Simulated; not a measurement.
Run report: ZnBr2, single-point calculation

System: ZnBr2 (3 atoms in the cell).
Method: DFT, PBEsol, plane waves, PAW, no spin polarisation.

The structure was built on a prototype by a generator. The geometry comes from this level: r2scan-rvv10. It belongs to a series of runs on one base structure; here: accuracy = high. Figures and captions count atoms from 1; the log counts them from 0 in places.

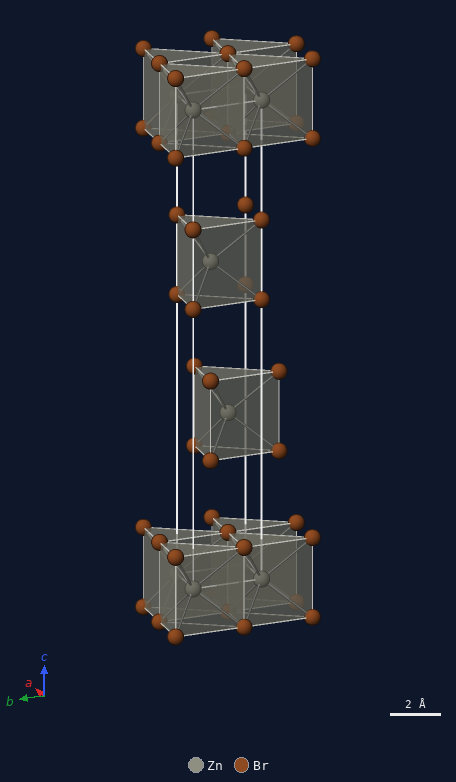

Fig. 1: The input geometry (polyhedral view of the cell 3 times as large as that of the calculation, set on its symmetry axes, seen at an oblique angle; polyhedra are completed across the faces of the cell). An atom can appear more than once, as a periodic image.

The input:
```yaml
crystal:
  lattice:
    - [1.8140475653, 1.0473408502, 6.5474462618]
    - [-1.8140475653, 1.0473408502, 6.5474462618]
    - [0.0, -2.0946817003, 6.5474462618]
  atoms:
    - { symbol: Zn, position: [2.767e-06, 2.767e-06, 2.767e-06] }
    - { symbol: Br, position: [0.4164380183, 0.4164380183, 0.4164380183] }
    - { symbol: Br, position: [0.2502258815, 0.2502258815, 0.2502258815] }
kpoints:
  mp_grid: { grid: [6, 6, 6] }
hamiltonian:
  xc: pbesol
scf:
  occupations: { method: fixed }
  n_extra_bands: 4
output:
  forces: true
  stress: true
  eigenvalues: true
accuracy: high
```

Launch command:
```bash
dft run input.yaml --threads 4 --pin off --max-ram 3686MiB --backend cpu --events-out ev --progress --plain --runs-dir out
```

The program's output:
```
basis.fft_grid_basis auto: the FFT boxes are laid along the combinations [[1, 0, -1], [0, 1, -1], [0, 0, 1]] of the cell's own vectors, 3.628, 3.628 and 6.874 Å long. The dense box has 30×30×54 points. Along the cell's own vectors, as sized, it would have 54×54×54, 3.24 times as many. Of the 6 symmetry operations that the crystal satisfies within crystal.symmetry.tolerance (time reversal apart; of a slab, those that keep its plane) the dense box along the cell's own vectors carries 6, and the one as laid loses 4 of those. basis.fft_grid_basis: typed keeps the cell's own vectors: state it where this run's energies or levels are differenced outside the engine with another run's, or held beside a run that keeps those vectors.
scf.n_extra_bands = 4 over 13 filled bands (N_el = 26.0): the run solves 17 bands
Engine: dft, aarch64-unknown-linux-gnu
Pseudopotentials: kind: paw
Pseudopotential: Zn, paw, valence charge 12, recommended cutoff 420 eV (normal), Zn.paw
Pseudopotential: Br, paw, valence charge 7, recommended cutoff 420 eV (normal), Br.paw
Functional definition: PBEsol
  exchange = pbesol_x
  correlation = pbesol_c
Crystal: 3 atoms, lattice volume = 74.638 Å³
Basis set: ecut = 420 eV, 1443 PW (Γ), FFT grids on a1−a3, a2−a3, a3, exchange–correlation on 60×60×108 points (8 copies of the dense FFT grid, shifted against one another)
Bands: 17, of which v1, the nominal top of the filled ones, is band 13 counted from 1 (12 counted from 0)
Symmetry: 6 space group operations
Space group: R3m (ITA 160), of the structure as read, at distance tolerance 4.2e-5 Å
k-points: 32 of 216 (time reversal used)
Non-local potential: Zn, projectors of the file, l = 0: 2, l = 1: 2, l = 2: 3, l = 3: 1
Non-local potential: Br, projectors of the file, l = 0: 2, l = 1: 2, l = 2: 2
PAW form: soft (Blöchl's): semilocal exchange-correlation on the pseudo side does not see the compensation charge
PAW frozen core: Zn, regenerated for the run's functional, and the local potential with it (the file was generated under x = pbe(κ = 0.804, μ = 0.2195149727645171), c = pbe(β = 0.06672455060314922))
PAW frozen core: Br, regenerated for the run's functional, and the local potential with it (the file was generated under x = pbe(κ = 0.804, μ = 0.2195149727645171), c = pbe(β = 0.06672455060314922))
PAW one-centre angular grid: Zn, 590 points (default); XC on 64 Gauss nodes
PAW one-centre angular grid: Br, 110 points (default); XC on 64 Gauss nodes
Initial density: superposition of atomic densities (neutral atoms: chi_scale 0, normalization atom), corrected by the library's trained network
Initial wavefunctions: pseudopotential atomic-orbital guess
Functional: x = pbesol(κ = 0.804, μ = 0.12345679012345678), c = pbesol(β = 0.046)
SCF iter   1: F=—  HF=-8755.767987 eV  |F-HF|=—  |Δ(HF+E_count)|=         —  Δρ=2.70e-3  dr2=4.84e-3  ethr=1.77e-3  ⟨swp⟩=5.8  Hψ=2718  notcnv=0  defer=64
preconditioner: auto → none  [insulator: Δε(μ)=2.167 eV  Ē_g=11.432 eV  n_scr=16 (ndim 8)  ℏωp=21.9 eV  f_vac=0.032  ε∞_Penn≈4.7]
SCF iter   2: F=—  HF=-8755.767033 eV  |F-HF|=—  |Δ(HF+E_count)|=   9.53e-4  Δρ=9.23e-4  dr2=4.42e-4  ethr=1.86e-5  ⟨swp⟩=2.2  Hψ=1296  notcnv=0  defer=64
SCF iter   3: F=—  HF=-8755.767094 eV  |F-HF|=—  |Δ(HF+E_count)|=   6.04e-5  Δρ=6.35e-4  dr2=1.71e-4  ethr=1.70e-6  ⟨swp⟩=2.0  Hψ=959  notcnv=0  defer=64
SCF iter   4: F=—  HF=-8755.767098 eV  |F-HF|=—  |Δ(HF+E_count)|=   3.99e-6  Δρ=1.74e-4  dr2=2.07e-5  ethr=6.58e-7  ⟨swp⟩=2.2  Hψ=854  notcnv=0  defer=64
SCF iter   5: F=—  HF=-8755.767101 eV  |F-HF|=—  |Δ(HF+E_count)|=   3.00e-6  Δρ=6.04e-5  dr2=6.63e-6  ethr=7.98e-8  ⟨swp⟩=2.0  Hψ=896  notcnv=0  defer=31
iter 6 met the thresholds in force, and the SCF goes on for the forces or the stress (scf.convergence.dr2_threshold)
SCF iter   6: F=-8755.767100 eV  HF=-8755.767100 eV  |F-HF|=5.22e-8  |Δ(HF+E_count)|=   8.35e-7  Δρ=1.19e-5  dr2=4.63e-8  ethr=3.85e-10  ⟨swp⟩=7.5  Hψ=3395  notcnv=0
SCF iter   7: F=—  HF=-8755.767100 eV  |F-HF|=—  |Δ(HF+E_count)|=   6.46e-8  Δρ=2.68e-6  dr2=1.47e-8  ethr=1.78e-10  ⟨swp⟩=2.0  Hψ=960  notcnv=0
SCF iter   8: F=—  HF=-8755.767100 eV  |F-HF|=—  |Δ(HF+E_count)|=   3.23e-9  Δρ=7.93e-7  dr2=1.17e-9  ethr=5.65e-11  ⟨swp⟩=2.2  Hψ=700  notcnv=0
SCF iter   9: F=-8755.767100 eV  HF=-8755.767100 eV  |F-HF|=3.64e-12  |Δ(HF+E_count)|=  2.69e-10  Δρ=2.09e-7  dr2=2.88e-11  ethr=1.00e-12  ⟨swp⟩=6.4  Hψ=3515  notcnv=0
SCF 1 converged in 9 iterations: F = -8755.767100 eV  dr2 = 2.88e-11
  greatest PAW one-centre occupation: 0.989 electrons in one spin orbital (limit 2), on the Zn atom at site 0 (counted from 0), in its partial waves of l = 2
```

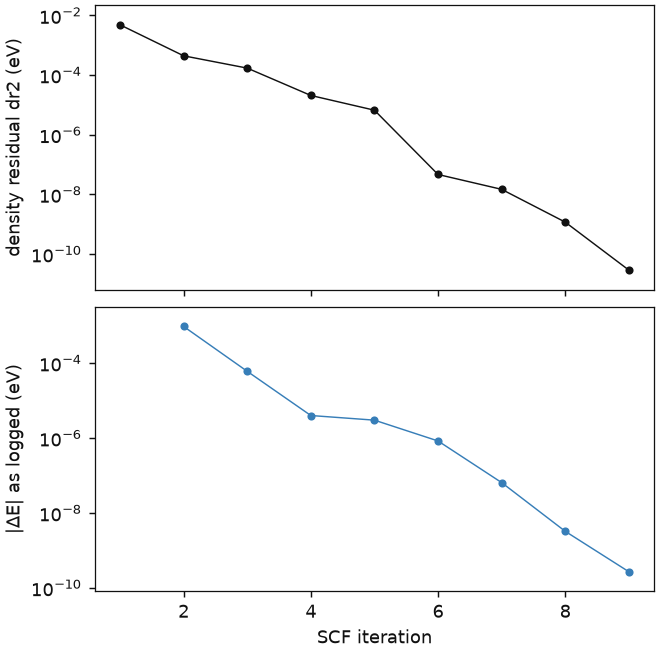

Fig. 2: Convergence of the self-consistent field: density residual dr2 and size of the energy change against the SCF iteration. The residual falls at every step.

```
SCF converged after 9 iterations
Free energy (F): -8755.767100 eV
Harris-Foulkes:  -8755.767100 eV  (|F-HF|=3.64e-12)
Internal energy: -8755.767100 eV  (E = F + TS)
E sigma→0 (E₀):  -8755.767100 eV
Fermi energy:    4.094650 eV
--- Per-component energies (eV) ---
  E_band       = -33.851669
  E_kinetic    = 397.145164
  E_local      = -2735.473469  (includes V_loc(G=0)·N_el)
  E_nonlocal   = 760.965608
  E_hartree    = 1114.287461
  E_xc         = -656.765363
  E_vxc        = -257.774070  (∫ρ·V_xc dr)
  E_paw        = -6201.270094  (= ΣΔE_a)
  E_vpaw       = -427.289444  (= ΣTr[D̂ρ^β])
  E_aug_tail   = -0.000350  (compensation charges beyond the density's cutoff)
  E_ewald      = -1435.637953
  E_core_change = 0.981896  (= ΣΔE_core)
  E_smearing   = -0.000000  (= −TS)
  E_closure    = 0.000000  (closes the sum)
  Σ components = -8755.767100   (vs F -8755.767100, Δ=0.00e0)
--- Forces (eV/Å), atoms counted from 1 ---
  atom   1  Zn    -0.00000000     0.00000000     0.00027446
  atom   2  Br     0.00000000    -0.00000000    -0.11974735
  atom   3  Br     0.00000000     0.00000000     0.11947167
  max |Σ_I F_I| component: 1.23e-6 eV/Å
--- Stress (GPa, compression-positive) ---
       -0.464824       0.000000       0.000000
        0.000000      -0.464824       0.000000
       -0.000000       0.000000      -0.325067
  P = ⅓ Tr σ = -0.4182 GPa (-4.182 kbar)
--- Band table (eV; the first three rows and the last of 32) ---
  k-point 0: bands = ["-10.6457", "-9.8701", "-2.0256", "-1.9034", "-1.9034", "-1.7788", "-1.7788", "-0.6641", "3.4120", "3.6747", "3.6747", "3.9968", "3.9968", "6.2806", "10.3311", "12.0805", "12.0805"]
  k-point 1: bands = ["-10.4769", "-9.7569", "-1.9959", "-1.8553", "-1.8531", "-1.8023", "-1.7845", "-0.5255", "2.2503", "2.8020", "3.3717", "3.7254", "3.8359", "7.3367", "10.5685", "11.3191", "12.4162"]
  k-point 2: bands = ["-10.1006", "-9.5144", "-2.0183", "-1.8498", "-1.7964", "-1.7517", "-1.7318", "-0.3913", "0.8804", "1.4326", "2.8390", "3.5443", "3.8069", "7.2735", "9.1327", "11.1361", "12.5556"]
  k-point 31: bands = ["-10.5041", "-10.0554", "-1.9380", "-1.9039", "-1.9039", "-1.7784", "-1.7784", "-0.0509", "1.9704", "3.5924", "3.5924", "4.0946", "4.0946", "7.3062", "9.8179", "12.0154", "12.0154"]
```

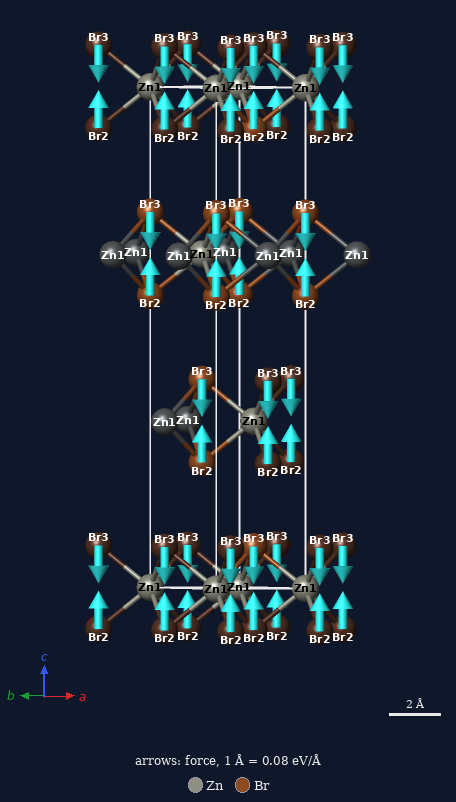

Fig. 3: Forces on the atoms as teal arrows (ball-and-stick view of the cell 3 times as large as that of the calculation, set on its symmetry axes, seen at an oblique angle; neighbours outside the cell are drawn fainter; atoms are numbered from 1 in the order of the input). The largest act on Br2, Br3 (0.12 eV/Å). The geometry is not a stationary point of this energy.

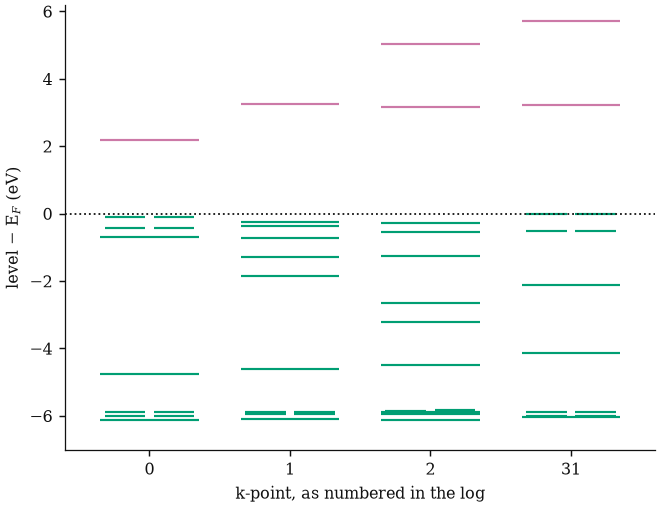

Fig. 4: Kohn–Sham levels near the Fermi level (dotted) at the few k-points that the log prints; levels within 0.02 eV of each other stand side by side. Among these points the highest filled and lowest empty levels are 2.19 eV apart, which is the gap on the mesh.

Summary:

| quantity | value |
| --- | --- |
| outcome | converged |
| space group (tolerance 0.01 Å) | R3m (160) |
| electrons treated | 26 |
| free energy | −8755.7671 eV |
| Fermi energy | 4.095 eV |
| gap on the k-point mesh | 2.19 eV |
| pressure | −0.42 GPa |
| largest force (length of the vector) | 0.120 eV/Å |
| hardware | 4 threads of Arm Neoverse N1, 112 GiB of memory available, shared host |
| wall time | 2.7 s (CPU time 9.6 s) |
| peak memory | 0.39 GiB |

Notes:

Settings chosen away from the usual ones: accuracy = high.
